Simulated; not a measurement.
**ClGe₂H₆N (SMILES [NH2][GeH]([Cl])[GeH3]): density, localisation and related maps**

Input file:

```
crystal:
  periodic: [false, false, false]
  atoms:
    - { symbol: "N", position_ang: [-0.4199, 0.8282, -1.6374] }
    - { symbol: Ge, position_ang: [0.6973, 0.2908, -0.3192] }
    - { symbol: Cl, position_ang: [2.2148, -0.9355, -1.2157] }
    - { symbol: Ge, position_ang: [-0.4354, -0.9783, 1.2954] }
    - { symbol: H, position_ang: [0.0884, 1.474, -2.3096] }
    - { symbol: H, position_ang: [-1.171, 1.5053, -1.1844] }
    - { symbol: H, position_ang: [1.3732, 1.5235, 0.3775] }
    - { symbol: H, position_ang: [-1.1121, -2.2001, 0.5975] }
    - { symbol: H, position_ang: [-1.6166, -0.0918, 1.9681] }
    - { symbol: H, position_ang: [0.4644, -1.4673, 2.4307] }
basis:
  gaussian: { orbitals: def2-SVP }
hamiltonian:
  xc: pbe
  dispersion: d4
relax:
  f_tol: 0.015
  max_steps: 40
output:
  orbitals: {}
```

Launched as:

```sh
dft run input.yaml --threads 2 --pin off --max-ram 3072MiB --backend cpu --events-out ev --progress --plain --runs-dir out
```

The fields are those of the run's last geometry, not of the input's.

Method: RKS PBE-D4/def2-SVP.

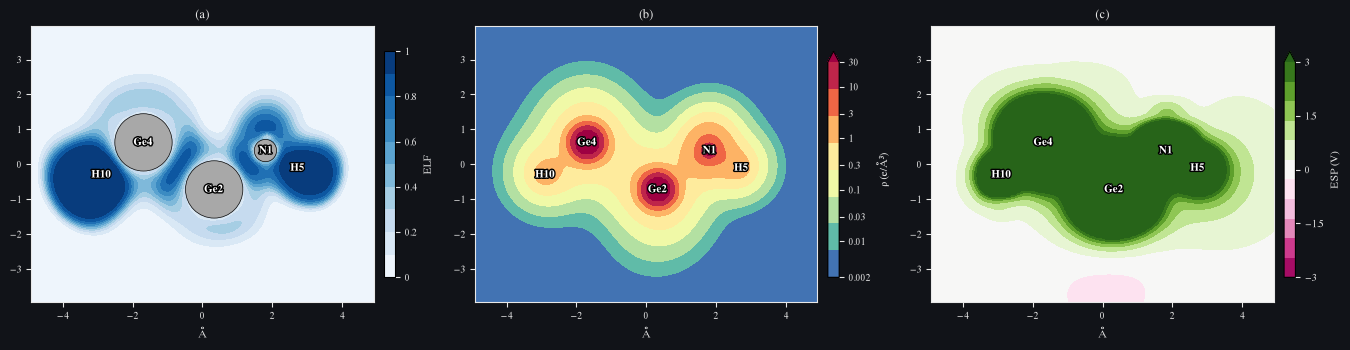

Figure 1. (a) ELF; (b) total electron density; (c) molecular electrostatic potential on the plane of atoms N1, Ge2 and Ge4. Grey discs cover the atomic cores in the ELF map.

What does the map show?

Answer. The plane passes through N, Ge and H nuclei. Ge–N (1.84 Å): ρ at the midpoint is about 0.95 e/Å³; the ELF peaks at about 0.85 in the valence shell of N, 0.6 Å from its nucleus, and is about 0.45 at the midpoint. Ge–Ge (2.43 Å): ρ is about 0.57 e/Å³ halfway; the ELF peaks at about 0.85 between the atoms: a shared electron pair. N–H (1.03 Å): ρ is about 2.7 e/Å³ halfway; the ELF climbs to about 1 towards the hydrogen, as it does in any bond to H; a covalent bond by its length. Ge–H (1.55 Å): ρ is about 1 e/Å³ halfway; the ELF climbs to about 1 towards the hydrogen. In this plane, outside the dense part of the molecule, the potential is most negative (−0.4 V) near Cl3, which lies off the plane.

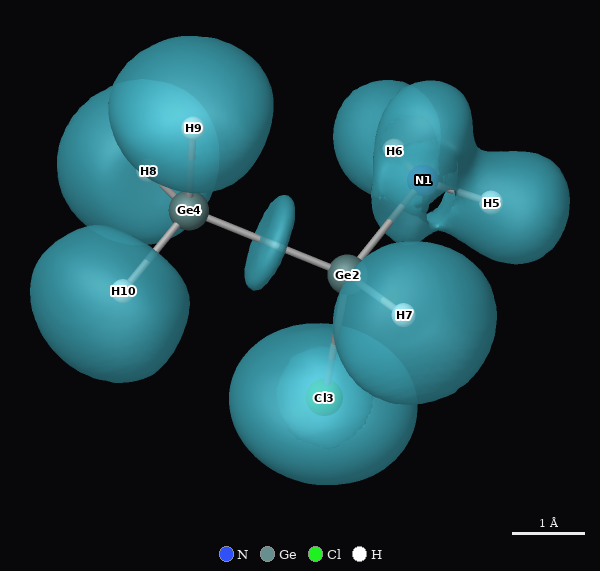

Figure 2. Isosurface of the ELF at 0.75 (cyan), seen at a tilt. Only the valence region is drawn (cores and ρ < 0.01 e/Å³ removed).

Where are the electrons localised?

Answer. The ELF exceeds this value in one region between bonded Ge–Ge atoms (shared pairs), four regions around hydrogen nuclei, one region wrapped around Cl (its valence shell) and one joined region spread over several atoms (H, N), in which their bonds and any lone pairs are merged.


 Ge–Cl (2.22 Å): the ELF peaks at about 0.85 in the valence shell of Cl, 0.8 Å from its nucleus, and is about 0.60 at the midpoint.

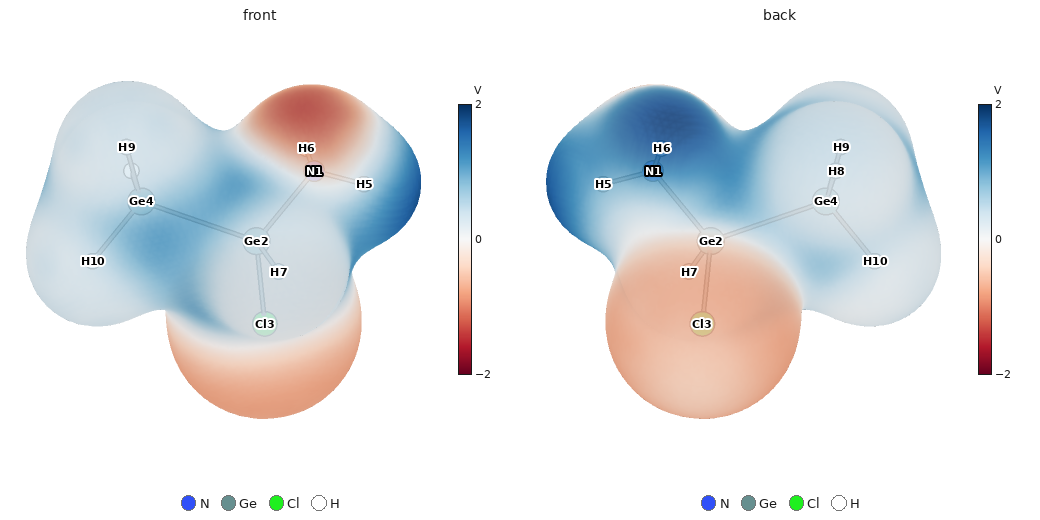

Figure 3. The molecular electrostatic potential painted on the density surface at 0.002 e/bohr³, seen from the front and from behind; the colour scale runs from red (negative) to blue (positive).

Describe the electrostatic potential map.

Answer. The most negative region (about −1.2 V, or −28 kcal/mol for a unit charge) lies over N1, the most positive (about +1.7 V, or +39 kcal/mol for a unit charge) over H5 and H6. N1 is a likely acceptor of a hydrogen bond.

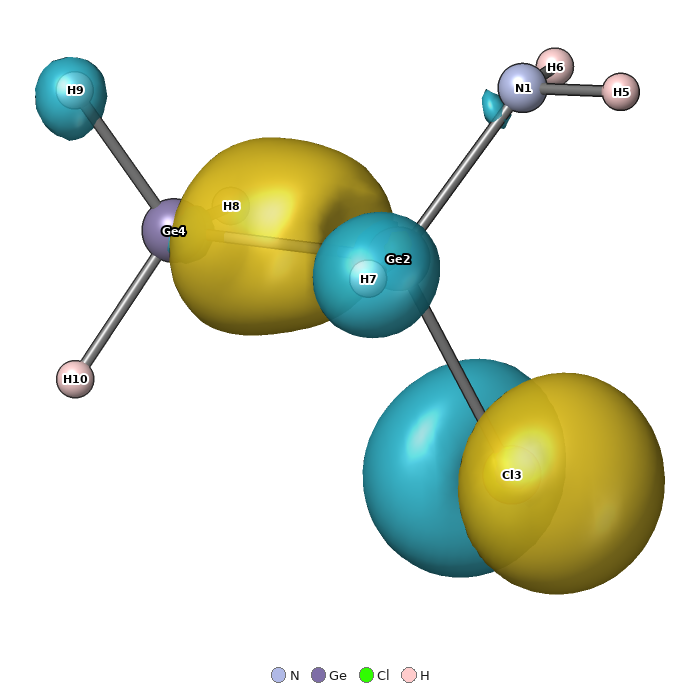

Figure 4. The HOMO−1 at ±0.15 Å⁻³ᐟ² (yellow and cyan are the two phases), seen at a tilt.

Where does this orbital lie, and at what energy?

Answer. By Hirshfeld shares it lies mainly on Cl3 (about 55 %), Ge4 (about 15 %) and Ge2 (about 15 %). Its energy is −6.61 eV.

Run time: the PBE-D4/def2-SVP relaxation behind this (10 atoms in its input) took 35 s (wall time) on 2 threads of Intel Xeon Platinum 8375C (Ice Lake), with a peak memory of 0.22 GiB. The host was shared, and the program was a development build.
